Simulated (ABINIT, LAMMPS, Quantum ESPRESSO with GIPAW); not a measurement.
# Si8Al8O28: predicting 17O parameters site by site

The model is an aluminosilicate glass of 44 atoms, Si8Al8O28, relaxed by DFT.

```xyz
44
Lattice="8.0107 -0.0342 -0.3465 -0.0314 8.3213 -0.2093 -0.3521 -0.2077 8.6324" Properties=species:S:1:pos:R:3 pbc="T T T"
Si    6.8827    6.3685    6.7806
Si   -0.2098    7.2174    4.1950
Si    2.5997    3.1939    5.3985
Si    5.7259    2.8630    5.8135
Si    2.2694    1.0249    0.0359
Si    4.7012    5.3058    8.5195
Si    4.8460    2.5677    1.2104
Si    2.4710    0.0933    5.6419
Al    1.9822    6.2250    0.4930
Al    6.8973    1.1831    8.0483
Al    0.4342    3.6457    7.9421
Al    1.3952    4.8358    2.7574
Al    5.9174    8.1042    1.5851
Al    3.7860    6.7078    3.2718
Al    6.3617    5.0484    3.9411
Al    4.4709    1.2868    3.9195
O     5.2495    3.9632    0.4938
O     3.1358    5.5949    8.3297
O     6.6434    2.7688    7.2226
O     4.1706    3.4791    5.8519
O    -0.0731    5.6717    3.4902
O     0.9199    2.0046    0.0108
O     2.5351    0.4810    7.1878
O     2.7990    1.5398    4.7926
O     5.5374    1.3306    5.3089
O     3.5072    7.3671    4.8905
O     1.7672    7.9834    0.4997
O     1.1793    4.5279    0.9980
O     6.0306    1.3604    0.7789
O     4.8722    2.5954    2.8175
O     1.5871    3.2771    6.6322
O     2.3493    6.2641    2.3673
O     4.9232    5.4536    3.2017
O     6.7338    3.6886    4.8734
O     6.7953    6.5264    5.0649
O     4.4729   -0.0747    2.7861
O     7.2341   -0.1363    2.9788
O     3.4191    1.9579    0.7217
O     6.8744    7.8868    7.2865
O     5.8476    6.5995    0.7865
O     5.5575    5.4528    7.0890
O     2.1007    3.9230    4.0508
O     0.9865   -0.4125    5.2442
O     0.2052    5.5499    7.6029
```

Atoms are numbered through the whole cell, in this order.

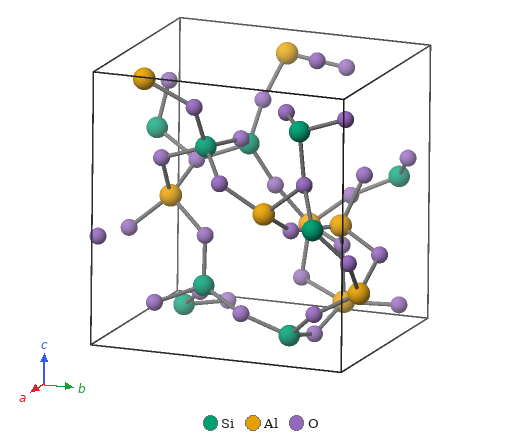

The relaxed model (silicon teal, aluminium orange, oxygen purple). Bonds to atoms that aren't drawn are left out. Some periodic images of atoms are drawn too.

```csv
atom,surroundings,mean bond (Å),bridge angle (°)
O17,bridging Si-O-Si,1.648,158
O18,bridging Al-O-Si,1.679,146
O19,O on 3 (AlAlSi),1.838,-
O20,bridging Si-O-Si,1.667,144
O21,O on 3 (AlAlSi),1.803,-
O22,O on 3 (AlAlSi),1.815,-
O23,bridging Si-O-Si,1.617,156
O24,O on 3 (AlSiSi),1.795,-
O25,bridging Al-O-Si,1.688,110
O26,bridging Al-O-Si,1.680,132
O27,bridging Al-O-Si,1.681,144
O28,O on 3 (AlAlAl),1.868,-
O29,O on 3 (AlAlSi),1.817,-
O30,bridging Al-O-Si,1.682,128
O31,bridging Al-O-Si,1.691,171
O32,O on 3 (AlAlAl),1.809,-
O33,bridging Al-O-Al,1.681,138
O34,bridging Al-O-Si,1.648,127
O35,O on 3 (AlSiSi),1.780,-
O36,O on 3 (AlAlAl),1.789,-
O37,bridging Al-O-Si,1.669,135
O38,bridging Si-O-Si,1.629,163
O39,bridging Al-O-Si,1.655,180
O40,bridging Al-O-Si,1.662,151
O41,bridging Si-O-Si,1.657,129
O42,bridging Al-O-Si,1.672,171
O43,bridging Si-O-Si,1.606,159
O44,O on 3 (AlAlSi),1.912,-
```

Q: Estimate the NMR parameters of these atoms (PBE; GIPAW shieldings, PAW field gradients).

To turn shieldings into shifts, lines fitted to measured solids are used. 17O: δ = (262.7 − σ) / 1.179, zero at liquid water, fitted to 6 measured sites in Al2O3, Li2SO4·H2O, MgO and SiO2, with a scatter of 5.2 ppm (standard error over the points kept). Those crystals were relaxed in atoms and cell by pw.x. The σ that goes into the line is σ_iso plus the shape term of a spherical sample, 7.6 ppm here.

σ_iso holds no macroscopic shape term. C_Q is for 17O.

```
atom  σ_iso (ppm)  δ_iso (ppm)  C_Q (MHz)   η_Q
 O17        202.5         44.6      -6.14  0.05
 O18        213.2         35.5      -4.40  0.22
 O19        184.0         60.3       4.06  0.66
 O20        171.6         70.7      -5.96  0.16
 O21        185.2         59.2       4.59  0.61
 O22        189.9         55.3       3.36  0.93
 O23        208.1         39.8      -5.40  0.22
 O24        175.9         67.1       4.75  0.51
 O25        187.5         57.3       3.02  1.00
 O26        199.7         47.0      -3.36  0.27
 O27        201.9         45.1      -4.37  0.17
 O28        194.7         51.2       3.09  0.79
 O29        202.8         44.3       4.25  0.58
 O30        189.4         55.7      -3.99  0.19
 O31        212.8         35.8      -5.12  0.16
 O32        209.9         38.3       2.44  0.61
 O33        213.5         35.2      -2.38  0.19
 O34        206.5         41.1      -3.16  0.51
 O35        172.6         69.9      -4.84  0.80
 O36        209.5         38.6       2.51  0.21
 O37        201.8         45.2      -4.00  0.26
 O38        206.7         41.0      -5.81  0.09
 O39        213.7         35.0      -4.79  0.09
 O40        197.0         49.3      -4.29  0.33
 O41        177.4         65.9      -5.23  0.27
 O42        219.7         30.0      -4.99  0.18
 O43        208.9         39.1      -5.40  0.19
 O44        177.1         66.1       3.93  0.91
```

Al-O-Si bridges have a mean P_Q of 4.2 MHz and Si-O-Si bridges 5.7 MHz, the drop that parts them in ¹⁷O MQMAS. Over the 11 sites of class bridging Al-O-Si, δ_iso falls with the mean bridging angle, by 0.32 ppm for each degree (correlation -0.80). A cell this small, quenched at 100 K/ps, samples local units but gives no reliable shares of them. In tests on quartz and corundum these datasets gave field gradients at O and Al 7 to 9 % below those of a second PAW code. The response used a single k-point, (¼, ¼, ¼). In tests on three oxide cells of about 25 atoms that left errors of 1 to 3.5 ppm on Si and Al, under 1 ppm on B, Li and H and 5 to 12 ppm on O (r.m.s., against a shifted 2×2×2 mesh); other nuclei were not tested. Spans missed by up to 10 ppm on Si and Al and by tens of ppm on O, so none are given for anions. The reference line of 17O has a scatter of 5.2 ppm.

Source: calculation with ABINIT and Quantum ESPRESSO with GIPAW.

Measured cost of this study's runs, whether or not they are used above (PBE, Al2Si2O7, 44 atoms), all on 4 MPI ranks of Arm Neoverse V2, shared host:

| program | run | k-mesh | cutoff | wall time |
| --- | --- | --- | --- | --- |
| Quantum ESPRESSO's pw.x | SCF | 1×1×1 | 50 Ry | 3.7 min |
| Quantum ESPRESSO's gipaw.x | NMR shieldings | 1×1×1 | 50 Ry | 22 min |

Each time is that of one step. Some steps read the files of earlier runs, which need not all be listed here.

[Logs are printed without paths, hosts, clocks, repeated set-up lines and the standing remarks that a program may print on its own settings, such as how far it seeks lower states.]

[Hosts, paths, dates, database ids (printed as entryN), source tags and the programs' standing remarks are cut or masked in the printed files.]

[Where a shifted k mesh is named, it is that of the shielding runs; field gradients and relaxations by the unnamed code can have run on the unshifted mesh.]

[This study's Quantum ESPRESSO runs used a patched development version (8.0dev).]
